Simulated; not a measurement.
# How the atoms of YAs vibrate

YAs (space group P6₃/mmc, No. 194). Drawn are two of the zone-centre modes. The arrows give direction and relative size of each atom's displacement. Modes computed with PBEsol by linear response, at the computed lattice constants.

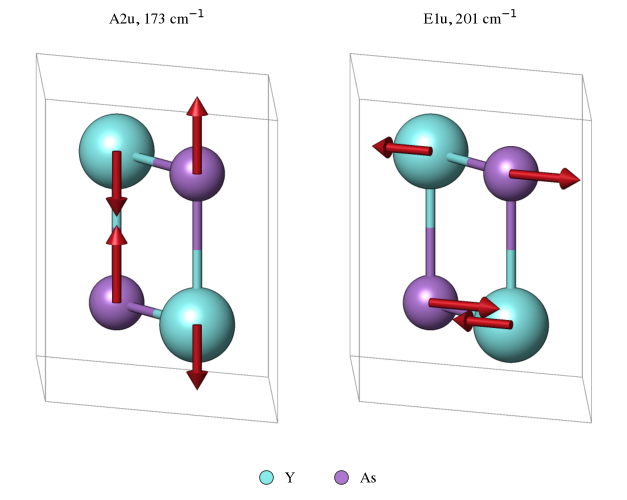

The A2u mode at 173 cm⁻¹: As has 54 % of the kinetic energy. The E1u mode at 201 cm⁻¹ is twofold, so the motion can also point elsewhere; in it As has 54 % of the kinetic energy.

This is a hypothetical crystal: its structure was drawn up for calculations, not measured.

Measured cost: 2.9 min on 4 threads of Arm Neoverse V1, shared host (DFPT phonons, PBEsol, YAs, 4 atoms, k-mesh 12×12×8, cutoff 420 eV).
